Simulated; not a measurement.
# Layer-resolved density of states of S/Ni(100)

The density of states of S/Ni(100), projected onto the atoms of each layer (PBE, 6 × 6 k-points in the plane). Symbols along the top name the layers, the dashed line is the Fermi level. The brightest or darkest 1 % of values share one colour.

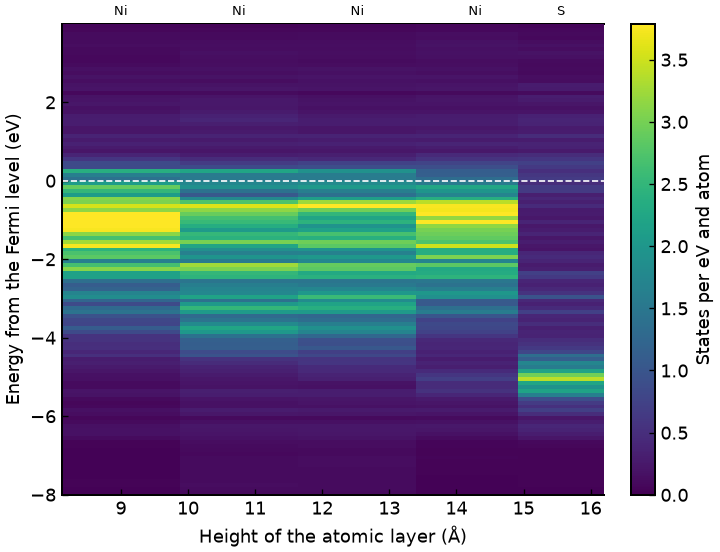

The filled S states in this window gather around −5.0 eV: 54 % of them lie within 0.75 eV of it. Within 1 eV of the Fermi level the Ni layer at 9.0 Å has the most states, 2.00 per eV and atom, and the S layer at 15.6 Å (one atom a cell, where full layers have four) the fewest, 0.46. There is one S atom to 24.8 Å² of surface. S sits on the upper face alone, in hollows; whether it would rather sit elsewhere isn't told here. The lower face is bare.

Values given without a source come from calculations.

Run time: 10 min on 4 threads of Arm Neoverse V2, shared host (relaxation of atoms and DOS, PBE, spin-polarised, Ni16S, 17 atoms, k-mesh 6×6×1, cutoff 420 eV).
